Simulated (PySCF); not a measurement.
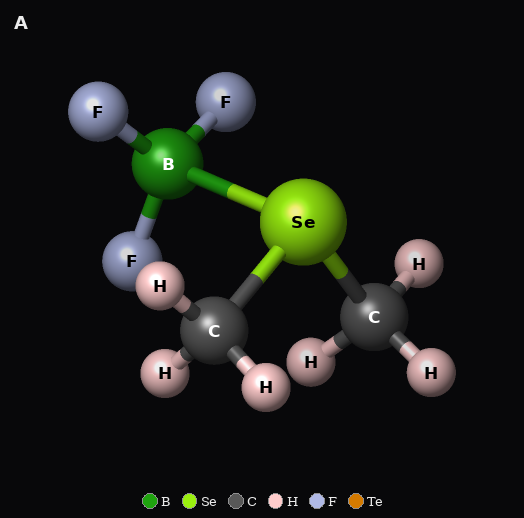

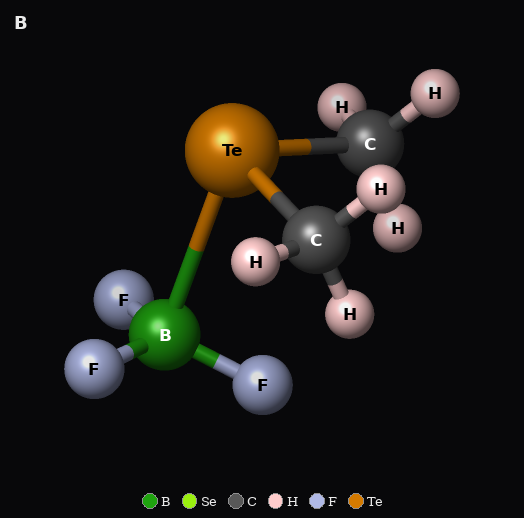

Two related species, optimised with PBE0-D3(BJ)/def2-SVP; properties computed with PySCF 2.14.0. Both: charge 0, singlet.

> Identify both.

A is B(SeMe2)F3, B is B(TeMe2)F3.

Compare them. With CAM-B3LYP/def2-SVPD: dipole moment (D), HOMO–LUMO gap (eV), HOMO energy (Kohn–Sham orbital) (eV), lowest vertical singlet excitation (eV), mean static polarisability (bohr³). With PBE0-D3(BJ)/def2-SVP: mean B–F length (Å).

```
                               quantity      A      B
                      dipole moment (D)   4.75   3.99
                     HOMO–LUMO gap (eV)   9.56   8.07
   HOMO energy (Kohn–Sham orbital) (eV)  −9.09  −8.22
lowest vertical singlet excitation (eV)   5.94   4.55
     mean static polarisability (bohr³)   68.9   82.9
                    mean B–F length (Å)  1.349  1.341
```

Each is one conformer, and no frequency run is at hand to confirm it as a minimum.

Wall-clock times with 13 atoms in the input: TDDFT CAM-B3LYP/def2-SVPD (2 runs), 59 s to 1.8 min each; PBE0-D3(BJ)/def2-SVP geometry optimisation (2 runs), 1.7 to 1.9 min each. They ran on one thread of Arm Neoverse V1. Each time covers all that its run computed. The hosts were shared with other jobs.
